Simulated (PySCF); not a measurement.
# C4H6BrGeN: NMR shielding calculation

The run: NMR shielding calculation of C4H6BrGeN. Method and program: GIAO PBE0/pcSseg-1 NMR shielding, non-relativistic, gas phase (PySCF 2.14.0).

The geometry comes from this level: GFN2-xTB. Figures and captions count atoms from 1; the log counts them from 0 in places.

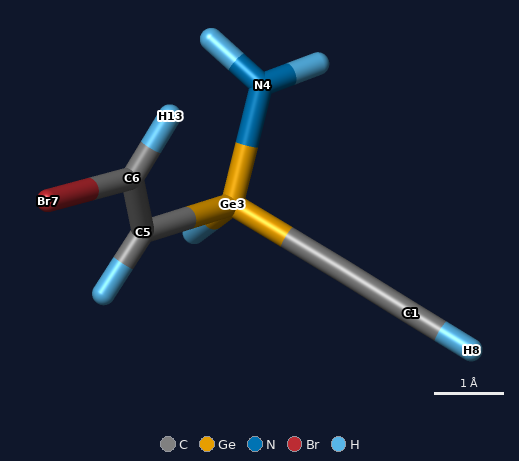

**Figure 1.** The input geometry (stick view, seen at a tilt; atoms are numbered from 1 in the order of the input). Sticks mark near contacts.

The input:
```
{"job": {"xc": "PBE0", "basis": "pcSseg-1", "kind": "nmr", "pop": false}, "charge": 0, "multiplicity": 1}
C     -2.431107     1.322087     1.461201
C     -1.729435     0.784836     0.645764
Ge    -0.601298    -0.040543    -0.646459
N     -0.475247    -1.784341    -0.159590
C      1.206898     0.702859    -0.577416
C      2.172794     0.088030     0.074419
Br     3.952302     0.749428     0.199273
H     -3.049119     1.786779     2.176445
H     -1.205117     0.234378    -2.014254
H     -1.340764    -2.248703     0.076526
H      0.054884    -2.389019    -0.771657
H      1.399073     1.642949    -1.075024
H      2.041747    -0.848253     0.593043
```

The first line tells a small driver script what to run in PySCF; the rest is the geometry in Å.

Command:
```bash
OMP_NUM_THREADS=1 python <driver script> task.json out
```

Output:
```
coarse grid: 55424 points
cycle   1  E = -4860.4139557391  dE = -1.095e+00  |g| = 1.221e+00  |ddm| = 3.773e+00
cycle   2  E = -4860.3540185649  dE =  5.994e-02  |g| = 1.183e+00  |ddm| = 1.399e+00
cycle   3  E = -4860.5258569321  dE = -1.718e-01  |g| = 2.216e-01  |ddm| = 9.371e-01
cycle   4  E = -4860.5335337989  dE = -7.677e-03  |g| = 8.779e-02  |ddm| = 2.086e-01
cycle   5  E = -4860.5350396517  dE = -1.506e-03  |g| = 2.765e-02  |ddm| = 7.924e-02
cycle   6  E = -4860.5351984927  dE = -1.588e-04  |g| = 9.563e-03  |ddm| = 2.258e-02
cycle   7  E = -4860.5352190869  dE = -2.059e-05  |g| = 1.826e-03  |ddm| = 7.279e-03
cycle   8  E = -4860.5352195597  dE = -4.728e-07  |g| = 1.023e-03  |ddm| = 1.944e-03
final grid: 114168 points
cycle   9  E = -4860.5352181110  dE =  6.181e-07  |g| = 1.892e-03  |ddm| = 2.546e-03
cycle  10  E = -4860.5352157183  dE =  2.393e-06  |g| = 3.614e-03  |ddm| = 3.998e-03
cycle  11  E = -4860.5352189933  dE = -3.275e-06  |g| = 2.731e-04  |ddm| = 2.608e-03
cycle  12  E = -4860.5352190115  dE = -1.821e-08  |g| = 3.809e-05  |ddm| = 1.999e-04
cycle  13  E = -4860.5352190118  dE = -3.456e-10  |g| = 5.514e-06  |ddm| = 3.326e-05
```

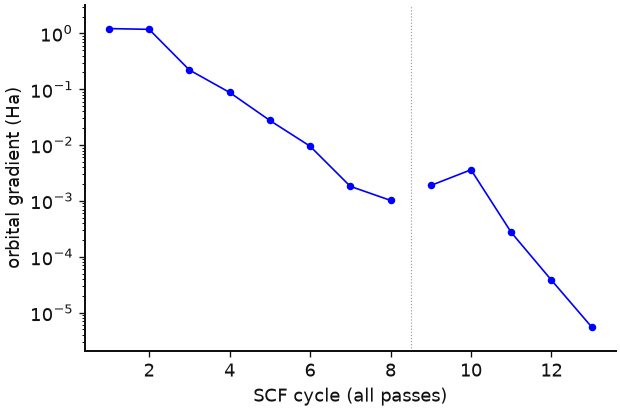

**Figure 2.** Convergence of the self-consistent field: orbital gradient against the SCF cycle. The dotted line marks the change from a coarse to the final integration grid. The first 8 cycles use a coarse grid, the final grid takes over at cycle 9, and the field converges after 13 cycles in all.

```
converged SCF energy = -4860.5352190118

GIAO shielding tensors (ppm)
atom      isotropic    diamagn.    paramagn.     s11        s22        s33       span
  0 C       85.067     260.037    -174.969     -1.371      3.227    253.345    254.716
  1 C       98.506     268.339    -169.833      0.591      2.335    292.592    292.001
  2 Ge    1419.358    2751.856   -1332.498   1319.961   1406.198   1531.915    211.954
  3 N      265.112     317.531     -52.420    220.944    265.178    309.213     88.270
  4 C       47.459     257.929    -210.470    -57.302     53.802    145.878    203.180
  5 C       40.433     251.013    -210.580    -67.614     62.823    126.090    193.704
  6 Br    1961.251    3120.565   -1159.315   1331.392   1730.393   2821.967   1490.574
  7 H       29.888      33.336      -3.448     24.481     24.657     40.527     16.046
  8 H       26.213      26.653      -0.440     19.939     20.376     38.325     18.386
  9 H       31.554      29.955       1.599     22.761     27.481     44.420     21.659
 10 H       31.973      30.628       1.345     23.607     27.584     44.728     21.121
 11 H       25.201      30.384      -5.183     22.474     23.517     29.611      7.137
 12 H       24.679      29.956      -5.277     18.354     23.645     32.038     13.684
```

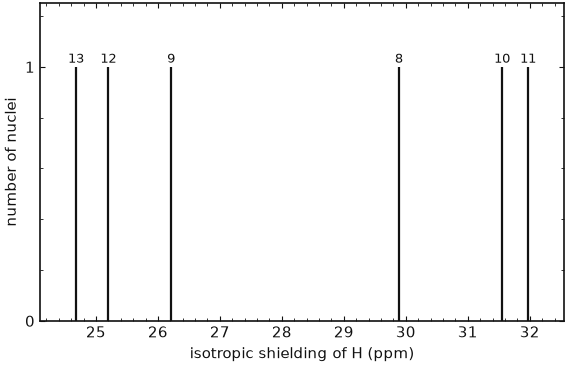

**Figure 3.** Isotropic shieldings of the hydrogen nuclei in this fixed geometry, labelled by atom number; shielding grows to the right, so chemical shift grows to the left. The least shielded is H13 (24.7 ppm), the most shielded H11 (32.0 ppm).

Results in brief:

```json
{"quantity": "outcome", "value": "converged"}
{"quantity": "total energy", "value": "−4860.535219 hartree"}
{"quantity": "HOMO", "value": "−7.46 eV"}
{"quantity": "LUMO", "value": "−0.73 eV"}
{"quantity": "dipole moment", "value": "2.25 D"}
{"quantity": "isotropic shielding, C", "value": "40.4 to 98.5 ppm"}
{"quantity": "isotropic shielding, Ge", "value": "1419.4 ppm"}
{"quantity": "isotropic shielding, N", "value": "265.1 ppm"}
{"quantity": "isotropic shielding, Br", "value": "1961.3 ppm"}
{"quantity": "isotropic shielding, H", "value": "24.7 to 32.0 ppm"}
{"quantity": "hardware", "value": "1 CPU thread, shared host"}
{"quantity": "wall time", "value": "30 s"}
{"quantity": "peak memory", "value": "0.88 GiB"}
```

Remarks:

Spin–orbit coupling is left out, which matters for the heavy atoms.

Hardware used: one thread of Arm Neoverse V1. The machine was shared with other jobs.
